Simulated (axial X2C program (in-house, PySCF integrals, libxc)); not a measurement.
## Run report: YLi⁻, relativistic diatomic calculation

- system: YLi⁻, single determinant with Ω = 3/2.
- method: PBE0, two-component X2C with atomic mean-field Coulomb and Gaunt terms, Y dyall-acv3z, Li dyall-av3z (cores contracted) (axial X2C program (in-house, PySCF integrals, libxc))

Log:
```
two-component X2C + atomic mean field  PBE0
basis functions 221  fitting functions 983  grid points 5087
iter        total energy     max residual
   1      -3389.470308312     8.62e+00
   2      -3390.298066969     5.73e+00
   3      -3390.620767626     2.92e+00
   4      -3390.794447308     1.43e+00
   5      -3390.857725534     6.60e-01
   6      -3390.869363754     1.85e-01
   7      -3390.871110676     1.23e-01
   8      -3390.871626525     8.04e-02
   9      -3390.871941352     2.70e-02
  10      -3390.872068725     2.11e-02
  11      -3390.872165795     2.18e-02
  12      -3390.872240130     6.51e-03
  13      -3390.872276532     8.02e-03
  14      -3390.872302290     8.52e-03
  15      -3390.872319136     3.69e-03
  16      -3390.872329948     3.10e-03
  17      -3390.872333325     2.66e-03
  18      -3390.872335128     1.90e-03
  19      -3390.872335894     1.03e-03
  20      -3390.872336239     5.65e-04
  21      -3390.872336385     9.97e-05
  22      -3390.872336442     2.29e-04
  23      -3390.872336490     1.69e-04
  24      -3390.872336509     4.75e-05
  25      -3390.872336515     4.76e-05
  26      -3390.872336518     3.88e-05
  27      -3390.872336519     1.04e-05
converged
one-electron -4731.46972586  Coulomb 1432.85447899  exact exchange -27.56103000  xc functional -84.46068627  nuclear repulsion 21.22514010  atomic mean-field constant -1.46051349
```

The points of the curve:

```csv
R (Å),E (hartree),"dipole (D; origin at the first atom, positive when the second is positive)",highest filled (eV),lowest empty (eV)
2.742,−3390.871348,−4.90,0.31,1.23
2.829,−3390.872113,−5.24,0.28,1.24
2.917,−3390.872337,−5.59,0.27,1.24
3.019,−3390.872039,−6.00,0.32,1.25
3.121,−3390.871276,−6.41,0.36,1.25
```

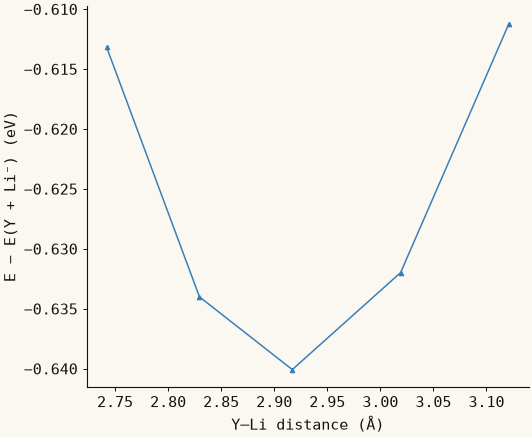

**Figure 1.** Energy at 5 bond lengths, for one set of occupations held fixed; the line joins the points. A polynomial of degree 3 through 5 points gives rₑ = 2.914 Å, ωₑ = 256.8 cm⁻¹ and Bₑ = 0.3053 cm⁻¹. The minimum lies 0.64 eV below Y + Li⁻, each computed as one determinant at the same level.

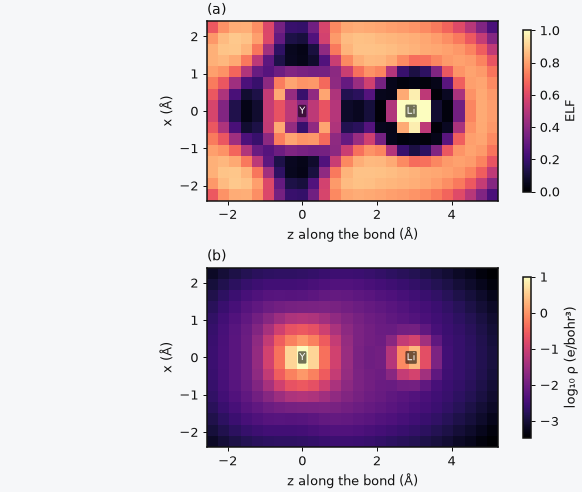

**Figure 2.** (a) electron localisation function; (b) electron density on a logarithmic scale, in a plane that holds the axis, at 2.92 Å, on points 0.3 Å apart (one half computed, the other mirrored); the structure near the nuclei is finer than these points.

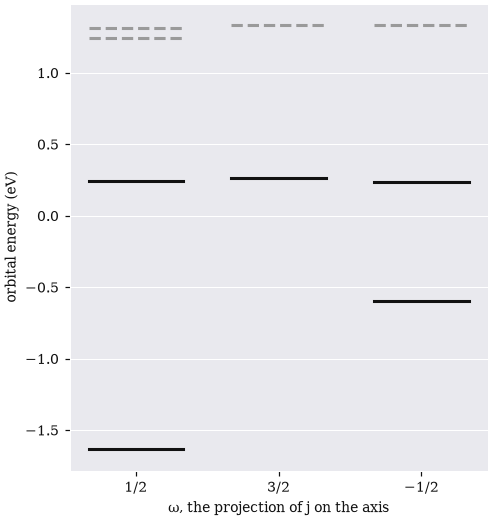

**Figure 3.** Orbital energies near the frontier at 2.92 Å, filled (solid) and empty (dashed). The highest filled spinor (3/2; 68 % Y d, 24 % Li p) lies at 0.27 eV, the lowest empty one (1/2; 70 % Li p, 17 % Y p) at 1.24 eV. A filled level above zero is held only by the finite basis .

The input:
```
{"zs": [39, 3], "q": -1, "bas": ["dyall-acv3z", "dyall-av3z"], "levels": ["PBE0", "HF", "B97-3"], "cc": true, "r0": 2.96, "thr": -2.0, "nmax": 90, "npts": 10, "nst": 2, "ntry": 6}
```

The line is the task of a batch: nuclear charges, charge, bases, the levels to run, a first guess of the distance and further settings. This report covers PBE0 with spin-orbit coupling. The log is that of the reference distance 2.917 Å.

The run was one of a batch that the task file lists, launched with:
```bash
python <driver script> task.json out
```

Results in brief:

```
                 quantity                                                                 value
                  outcome                             converged; a filled level lies above zero
           bond length rₑ                                                               2.914 Å
                       ωₑ                                                            256.8 cm⁻¹
    energy at the minimum                                                   −3390.87234 hartree
depth below the fragments                                                               0.64 eV
                 hardware  1 thread of Arm Neoverse V1, 24 GiB of memory available, shared host
                wall time                                                                  14 s
              peak memory                                                              0.89 GiB
```

Notes:

The highest filled level (PBE0, up to 0.36 eV) lies above zero. That is common for anions, where the functional's self-interaction leaves the outer electrons unbound; only the finite basis holds them, so such levels depend on it. To bear in mind: 5 of the 10 points asked for were kept.
